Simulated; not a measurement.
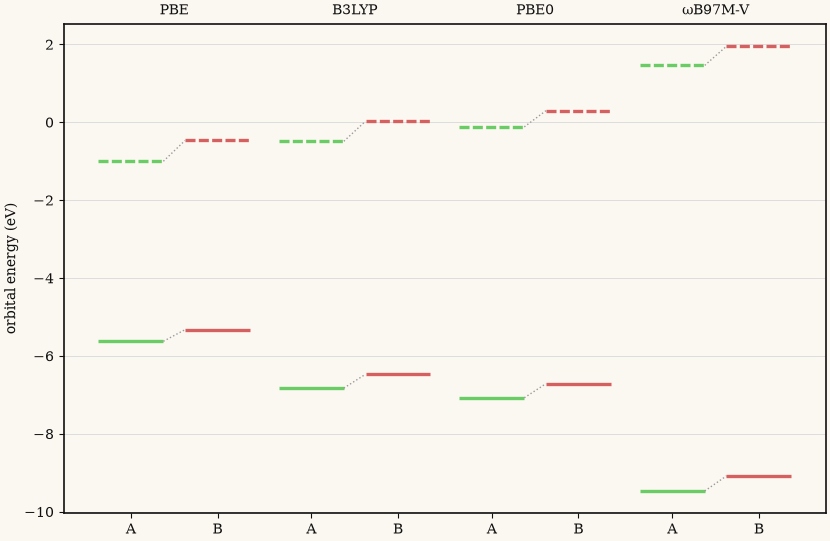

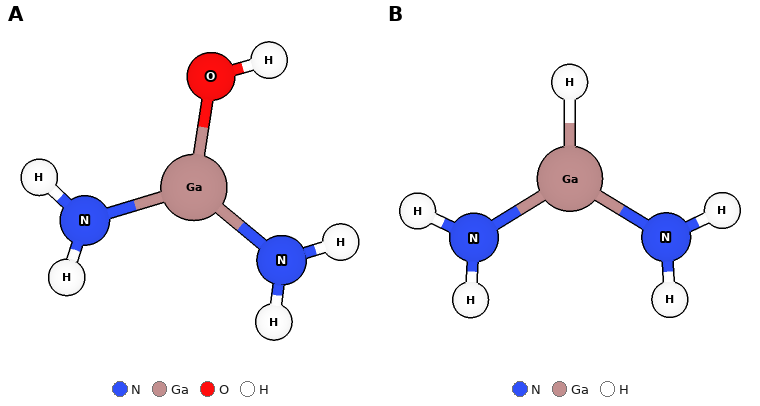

One change: A, GaN₂H₅O (SMILES [NH2][Ga]([NH2])[OH]), becomes B, GaN₂H₅ (SMILES [NH2][GaH][NH2]). OH on Ga is replaced by H. HOMO (solid) and LUMO (dashed) computed in def2-TZVPP at PBE0-D4/def2-TZVP geometries, both minima by their frequencies, gas phase. Empty levels above zero depend strongly on the basis.

Q: What does the change do to HOMO and LUMO?

A: PBE: the HOMO rises by 0.30 eV, the LUMO rises by 0.53 eV, and the separation goes from 4.62 to 4.86 eV. B3LYP: the HOMO rises by 0.36 eV, the LUMO rises by 0.51 eV, and the separation goes from 6.34 to 6.50 eV. PBE0: the HOMO rises by 0.36 eV, the LUMO rises by 0.42 eV, and the separation goes from 6.96 to 7.01 eV. ωB97M-V: the HOMO rises by 0.39 eV, the LUMO rises by 0.49 eV, and the separation goes from 10.93 to 11.03 eV.

Q: Do the functionals agree on the effect?

A: They agree on the direction for both levels; the HOMO shift lies between 0.30 and 0.39 eV and the LUMO shift between 0.42 and 0.53 eV, while the separations themselves differ by up to 6.3 eV between functionals.
